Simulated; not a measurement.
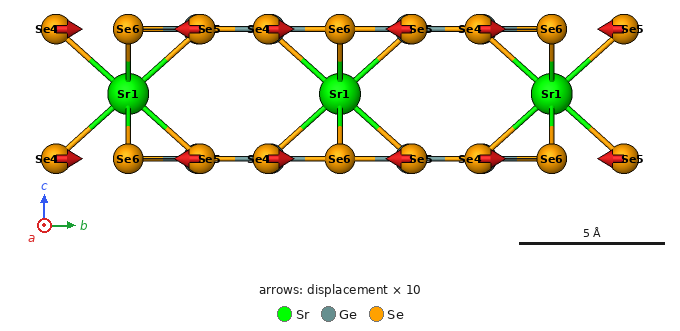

This is a relaxation of a crystal of SrGe2Se3 (built on the SrCu2O3-65 type type). The starting structure is drawn; red arrows show the displacements (the part carried along by the change of the cell is left out), 10 times their true length.

The picture is a ball-and-stick view of the conventional cell (2 times the calculation's cell), seen along the a axis. Lengths and directions refer to the drawn axes.

Computed with an electronic-structure code, DFT, PBEsol, plane waves, PAW.

Input file:
```yaml
crystal:
  lattice:
    - [2.52222182, -7.34883161, 0.0]
    - [2.52222182, 7.34883161, 0.0]
    - [0.0, 0.0, 4.49932483]
  atoms:
    - { symbol: Sr, position: [0.0, 0.0, 0.5] }
    - { symbol: Ge, position: [0.66521986, 0.33478014, 0.0] }
    - { symbol: Ge, position: [0.33478014, 0.66521986, 0.0] }
    - { symbol: Se, position: [0.17026452, 0.82973548, 0.0] }
    - { symbol: Se, position: [0.82973548, 0.17026452, 0.0] }
    - { symbol: Se, position: [0.5, 0.5, 0.0] }
kpoints:
  mp_grid: { grid: [4, 4, 6] }
hamiltonian:
  xc: pbesol
scf:
  occupations: { method: fermi_dirac, width: 0.03 }
relax:
  f_tol: 0.01
  cell: {}
  max_steps: 120
output:
  write_density: true
  write_potential: true
  elf: true
  volumetric_format: npy
```

Command:
```bash
dft run input.yaml --threads 2 --pin off --max-ram 2211MiB --backend cpu --events-out ev --progress --plain --runs-dir out
```

Question: Which element moves most?

Answer: Selenium: up to 0.093 Å, against 0.063 Å for germanium.

Question: Describe the change and its energy.

Answer: Over 10 accepted moves (13 points after the start) the energy falls by 186 meV per atom. Largest force component: 1.3 eV/Å at the start, 0.00081 eV/Å at the end. Pressure: 3.65 GPa at the start and 0.00 GPa at the end. The line search rejected the trial step at point 5 of the run. The SCF was repeated twice at an unchanged geometry on a basis and grid sized afresh for the cell, which shifted the energy by 0.2 meV per atom at most. The largest moves relative to the cell, 0.093 Å, are those of Se4 and Se5. Se5 goes along −b. By element the largest moves are Se 0.093 Å, Ge 0.063 Å. Sr stays in place. Cell: a 5.044 → 4.987 Å (−1.1 %), b 14.698 → 16.282 Å (+10.8 %), c 4.499 → 3.848 Å (−14.5 %). Volume −6.3 %. Some distances before and after: Ge2–Se5 2.418 → 2.835 Å, Sr1–Se6 3.380 → 3.150 Å, Ge2–Se6 2.428 → 2.627 Å, Sr1–Se4 3.365 → 3.298 Å. Among the angles between lasting bonds that change: Sr1–Se4–Sr1 83.9° → 71.4°, Sr1–Se6–Sr1 96.5° → 104.7°, Sr1–Se6–Sr1 83.5° → 75.3°. The space group stays Cmmm (No. 65).

Time and hardware: the PBEsol relaxation behind this (6 atoms in its input) needed 1.7 min of wall time on 2 threads of Intel Xeon Platinum 8488C (Sapphire Rapids), with a peak memory of 0.68 GiB. The host was shared, so the time is rough. The program was a development build.
